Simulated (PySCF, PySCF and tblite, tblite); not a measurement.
# C₆H₇NO: conformers and averaged spectra, part 2 of 2

PySCF and tblite. Atoms count from 0.

### 8 The ensemble: properties at PBE0/pcSseg-1 in chloroform

What the job is given:

```
{"job": {"study": "conf", "smiles": "COc1ccncc1", "search": {"seed": 4682, "n_embed": 90, "ff_keep": 14, "window": 3.0, "nmax": 7, "temps": [220, 260, 298.15, 340, 380], "t_ref": 298.15, "order": 0.001, "geom": true}, "level": {"nmr": {"xc": "PBE0", "basis": "pcSseg-1", "solvent": "chloroform"}, "sp": {"xc": "PBE0", "basis": "def2-TZVP", "solvent": "chloroform"}, "j": {"xc": "B3LYP", "basis": {"default": "pcSseg-1", "H": "pcJ-1"}, "nuclei": ["H", "F", "P", "Si", "B"], "top": 4}, "uv": {"xc": "wB97X-D", "basis": "def2-SVPD", "nstates": 8, "ntriplets": 0, "top": 4, "solvent": "chloroform"}}, "kind": "conf"}, "charge": 0, "multiplicity": 1}
C      2.408328    -0.243037     0.495655
O      1.511870     0.683176    -0.056922
C      0.216717     0.351791    -0.151092
C     -0.646721     1.301216    -0.713403
C     -1.994403     0.990369    -0.822069
N     -2.531576    -0.164739    -0.423109
C     -1.704199    -1.057094     0.105639
C     -0.331176    -0.864897     0.269015
H      2.143906    -0.494790     1.537621
H      2.451078    -1.172635    -0.097515
H      3.396691     0.232745     0.484741
H     -0.246571     2.258353    -1.051693
H     -2.682704     1.722744    -1.259561
H     -2.150145    -2.004854     0.430949
H      0.276026    -1.652970     0.713966
```

Output:

```text
conformer  sym    E(xTB)   E(DFT)   G(298.15 K)  weight  dipole/D
    1     Cs      0.000    0.000    0.000   1.0000    4.054

mean shielding (ppm) by class
class atoms           220 K      260 K   298.15 K      340 K      380 K
  0 C  0            130.259    130.259    130.259    130.259    130.259
  1 O  1            218.997    218.997    218.997    218.997    218.997
  2 C  2             13.576     13.576     13.576     13.576     13.576
  3 C  3,7           70.546     70.546     70.546     70.546     70.546
  4 C  4,6           27.626     27.626     27.626     27.626     27.626
  5 N  5            -58.555    -58.555    -58.555    -58.555    -58.555
  6 H  8,9,10          27.4       27.4       27.4       27.4       27.4
  7 H  11,14         24.366     24.366     24.366     24.366     24.366
  8 H  12,13         22.661     22.661     22.661     22.661     22.661
```

It took 1.9 min on 1 thread of Arm Neoverse V1, shared host. This counts the runs that the step sums up.

The search (ETKDG and KDG, MMFF94s, GFN2-xTB) embedded 90 structures, kept 1 distinct ones after the force field and 1 after xTB; 1 was carried on (window 3.0 kcal/mol at the search's own energies). Energies: PBE0/def2-TZVP in chloroform with D3(BJ).

The conformers at 298 K:

```csv
no.,group,mirror pair,ΔE xTB,ΔE DFT,ΔG,weight (%),μ (D),C0–O1–C2–C3 (°),"A, B, C (GHz)"
1,Cs,no,0.00,0.00,0.00,100.0,4.05,-180,"5.32, 1.57, 1.22"
```

Energies in kcal/mol. ΔG holds xTB vibrations and rotation, symmetry numbers and mirror pairs.

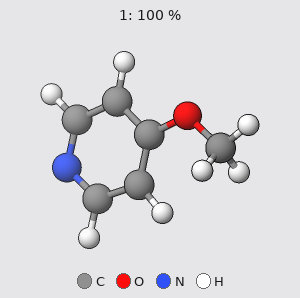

The one conformer.

Shifts against references run at the same level (1H TMS 31.25, 17O H2O 341.0, 15N NH3 267.8, 13C TMS 185.2 ppm of shielding), by class of atoms, at 298 K:

```csv
atoms,environment,average
C2,aromatic carbon bearing oxygen,171.6
"C4, C6",aromatic CH next to a ring nitrogen,157.5
"C3, C7",aromatic CH,114.6
C0,methyl carbon bonded to O,54.9
"H12, H13",hydrogen on an aromatic CH next to a ring nitrogen,8.59
"H11, H14",hydrogen on an aromatic CH,6.88
"H8, H9, H10",hydrogen on a methyl carbon bonded to O,3.85
O1,ether oxygen,122.0
N5,pyridine-type ring nitrogen,326.4
```

Couplings (Hz, B3LYP/pcSseg-1+pcJ-1; one pair named for each class, the eight largest averages at most for each number of bonds), from conformers that hold 100 % of the weight:

```csv
pair,bonds,average
H8–H9,2,-11.8
H11–H12,3,6.4
H11–H14,4,2.3
H12–H13,4,-0.8
```

Effective distances for nuclear Overhauser effects, ⟨r⁻⁶⟩^(−1/6) as a mean over all pairs of two classes, so longer than the nearest pair where a class holds remote atoms (Å): H11···H12 2.78; H8···H11 2.80.

Lowest and brightest singlet by conformer (wB97X-D/def2-SVPD in chloroform): no. 1 5.53 and 6.88 eV.

### 9 Shieldings, conformer 1: PBE0/6-31G*

What the job is given:

```
{"job": {"xc": "PBE0", "basis": "6-31G*", "scf": {"guess": "atom"}, "kind": "nmr", "pop": false}, "charge": 0, "multiplicity": 1}
C      2.408328    -0.243037     0.495655
O      1.511870     0.683176    -0.056922
C      0.216717     0.351791    -0.151092
C     -0.646721     1.301216    -0.713403
C     -1.994403     0.990369    -0.822069
N     -2.531576    -0.164739    -0.423109
C     -1.704199    -1.057094     0.105639
C     -0.331176    -0.864897     0.269015
H      2.143906    -0.494790     1.537621
H      2.451078    -1.172635    -0.097515
H      3.396691     0.232745     0.484741
H     -0.246571     2.258353    -1.051693
H     -2.682704     1.722744    -1.259561
H     -2.150145    -2.004854     0.430949
H      0.276026    -1.652970     0.713966
```

Output:

```text
final grid: 127056 points
cycle   1  E = -362.1629719970  dE =  2.555e+00  |g| = 9.250e-01  |ddm| = 4.192e+00
cycle   2  E = -362.1335916268  dE =  2.938e-02  |g| = 1.004e+00  |ddm| = 2.303e+00
cycle   3  E = -362.3709603558  dE = -2.374e-01  |g| = 2.440e-01  |ddm| = 1.444e+00
cycle   4  E = -362.3848587628  dE = -1.390e-02  |g| = 6.127e-02  |ddm| = 2.875e-01
cycle   5  E = -362.3857218407  dE = -8.631e-04  |g| = 2.138e-02  |ddm| = 8.031e-02
cycle   6  E = -362.3858245802  dE = -1.027e-04  |g| = 6.996e-03  |ddm| = 2.450e-02
cycle   7  E = -362.3858351114  dE = -1.053e-05  |g| = 1.528e-03  |ddm| = 6.961e-03
cycle   8  E = -362.3858356726  dE = -5.612e-07  |g| = 4.238e-04  |ddm| = 1.772e-03
cycle   9  E = -362.3858357105  dE = -3.792e-08  |g| = 1.375e-04  |ddm| = 4.650e-04
cycle  10  E = -362.3858357149  dE = -4.384e-09  |g| = 4.202e-05  |ddm| = 1.637e-04
cycle  11  E = -362.3858357154  dE = -4.418e-10  |g| = 1.616e-05  |ddm| = 5.409e-05
converged SCF energy = -362.3858357154

GIAO shielding tensors (ppm)
atom      isotropic    diamagn.    paramagn.     s11        s22        s33       span
  0 C      143.060     246.236    -103.176    117.241    126.612    185.326     68.085
  1 O      241.091     393.354    -152.264    144.186    269.416    309.669    165.484
  2 C       39.371     250.770    -211.399    -36.517     19.884    134.744    171.261
  3 C       86.267     259.947    -173.680      5.335     80.161    173.304    167.969
  4 C       50.116     255.102    -204.986    -47.590     45.666    152.272    199.862
  5 N      -31.473     329.313    -360.786   -298.308   -106.095    309.985    608.293
  6 C       49.255     255.713    -206.458    -49.214     45.075    151.905    201.119
  7 C       93.199     263.071    -169.872     10.310     83.887    185.399    175.089
  8 H       28.440      29.550      -1.110     25.069     26.357     33.892      8.823
  9 H       28.465      29.470      -1.005     25.155     26.282     33.959      8.804
 10 H       28.013      28.785      -0.772     23.708     26.993     33.340      9.633
 11 H       25.447      30.538      -5.092     22.231     24.579     29.530      7.298
 12 H       23.523      27.604      -4.081     19.797     23.281     27.490      7.693
 13 H       23.475      28.776      -5.300     19.653     23.064     27.709      8.055
 14 H       25.663      33.008      -7.345     21.938     24.496     30.556      8.619
```

Wall time 13 s (1 thread of Arm Neoverse V1, shared host); peak memory 0.73 GiB.

In short: HOMO -6.95 eV, LUMO -0.05 eV; dipole 3.24 D.

### 10 Single-point energy, conformer 1: BHandHLYP/6-311G**

The job, as its differences from that of step 9:

```diff
@@ -1,2 +1,2 @@
-{"job": {"xc": "PBE0", "basis": "6-31G*", "scf": {"guess": "atom"}, "kind": "nmr", "pop": false}, "charge": 0, "multiplicity": 1}
+{"job": {"xc": "BHandHLYP", "basis": "6-311G**", "kind": "sp"}, "charge": 0, "multiplicity": 1}
 C      2.408328    -0.243037     0.495655
```

Output:

```text
coarse grid: 13008 points
cycle   1  E = -362.6102161057  dE =  1.686e+00  |g| = 5.531e-01  |ddm| = 3.300e+00
cycle   2  E = -362.6208645485  dE = -1.065e-02  |g| = 5.597e-01  |ddm| = 9.276e-01
cycle   3  E = -362.6758202437  dE = -5.496e-02  |g| = 8.163e-02  |ddm| = 4.776e-01
cycle   4  E = -362.6769461532  dE = -1.126e-03  |g| = 3.944e-02  |ddm| = 7.368e-02
cycle   5  E = -362.6773039022  dE = -3.577e-04  |g| = 9.083e-03  |ddm| = 3.765e-02
cycle   6  E = -362.6773226297  dE = -1.873e-05  |g| = 4.163e-03  |ddm| = 1.041e-02
cycle   7  E = -362.6773263605  dE = -3.731e-06  |g| = 5.059e-04  |ddm| = 3.615e-03
final grid: 127056 points
cycle   8  E = -362.6799748287  dE = -1.862e-05  |g| = 3.134e-03  |ddm| = 2.037e-02
cycle   9  E = -362.6799753513  dE = -5.226e-07  |g| = 2.886e-03  |ddm| = 4.547e-03
cycle  10  E = -362.6799769784  dE = -1.627e-06  |g| = 5.038e-04  |ddm| = 2.159e-03
cycle  11  E = -362.6799770247  dE = -4.633e-08  |g| = 1.433e-04  |ddm| = 5.078e-04
cycle  12  E = -362.6799770297  dE = -4.913e-09  |g| = 4.962e-05  |ddm| = 1.682e-04
cycle  13  E = -362.6799770303  dE = -5.944e-10  |g| = 1.847e-05  |ddm| = 5.758e-05
converged SCF energy = -362.6799770303
```

It took 9.2 s on 1 thread of Arm Neoverse V1, shared host; peak memory 0.87 GiB.

Key values: HOMO -8.09 eV, LUMO 0.76 eV; dipole 3.20 D.

### 11 Averages: properties at PBE0/6-31G*

What the job is given:

```
{"job": {"study": "conf", "smiles": "COc1ccncc1", "search": {"seed": 4682, "n_embed": 90, "ff_keep": 14, "window": 3.0, "nmax": 7, "temps": [220, 260, 298.15, 340, 380], "t_ref": 298.15, "order": 0.001, "geom": true}, "level": {"nmr": {"xc": "PBE0", "basis": "6-31G*", "scf": {"guess": "atom"}}, "sp": {"xc": "BHandHLYP", "basis": "6-311G**"}, "change": "PBE0/6-31G*; energies BHandHLYP/6-311G**; guess atom", "top": 4}, "kind": "conf"}, "charge": 0, "multiplicity": 1}
C      2.408328    -0.243037     0.495655
O      1.511870     0.683176    -0.056922
C      0.216717     0.351791    -0.151092
C     -0.646721     1.301216    -0.713403
C     -1.994403     0.990369    -0.822069
N     -2.531576    -0.164739    -0.423109
C     -1.704199    -1.057094     0.105639
C     -0.331176    -0.864897     0.269015
H      2.143906    -0.494790     1.537621
H      2.451078    -1.172635    -0.097515
H      3.396691     0.232745     0.484741
H     -0.246571     2.258353    -1.051693
H     -2.682704     1.722744    -1.259561
H     -2.150145    -2.004854     0.430949
H      0.276026    -1.652970     0.713966
```

Output:

```text
conformer  sym    E(xTB)   E(DFT)   G(298.15 K)  weight  dipole/D
    1     Cs      0.000    0.000    0.000   1.0000    3.202

mean shielding (ppm) by class
class atoms           220 K      260 K   298.15 K      340 K      380 K
  0 C  0             143.06     143.06     143.06     143.06     143.06
  1 O  1             241.09     241.09     241.09     241.09     241.09
  2 C  2             39.371     39.371     39.371     39.371     39.371
  3 C  3,7           89.733     89.733     89.733     89.733     89.733
  4 C  4,6           49.686     49.686     49.686     49.686     49.686
  5 N  5            -31.473    -31.473    -31.473    -31.473    -31.473
  6 H  8,9,10        28.306     28.306     28.306     28.306     28.306
  7 H  11,14         25.555     25.555     25.555     25.555     25.555
  8 H  12,13         23.499     23.499     23.499     23.499     23.499
```

Wall time 22 s (1 thread of Arm Neoverse V1, shared host). This counts the runs that the step sums up.

Against the first level, at 298 K (shifts, ppm; largest changes first):

```csv
atoms,PBE0/pcSseg-1 in chloroform,PBE0/6-31G*,change
O1,122.0,83.1,-38.9
N5,326.4,290.9,-35.5
C2,171.6,154.8,-16.8
"C4, C6",157.5,144.5,-13.1
"C3, C7",114.6,104.4,-10.2
C0,54.9,51.1,-3.8
"H11, H14",6.88,6.41,-0.47
"H8, H9, H10",3.85,3.66,-0.19
"H12, H13",8.59,8.46,-0.12
```

Weights: from PBE0/def2-TZVP in chloroform energies 1: 100 %; from BHandHLYP/6-311G** energies 1: 100 % (with a dispersion term where the level has one and the same thermal terms, so they don't follow from the SCF energies alone). Times: 1.9 min and 22 s.

### 12 Results

What follows sums up all 2 parts.

| quantity | value |
| --- | --- |
| conformers | 1; the first in weight is no. 1 (Cs), 100 % at 298 K |
| root-mean-square dipole | 4.05 D |
| averaged 13C shifts (PBE0/pcSseg-1 in chloroform) | 171.6, 157.5, 114.6, 54.9 ppm |
| averaged 1H shifts (PBE0/pcSseg-1 in chloroform) | 8.59, 6.88, 3.85 ppm |

What this shows: The search found one conformer in the window, so the averages are its own values. Going from PBE0/pcSseg-1 in chloroform to PBE0/6-31G* moves O1 most, by 38.9 ppm.
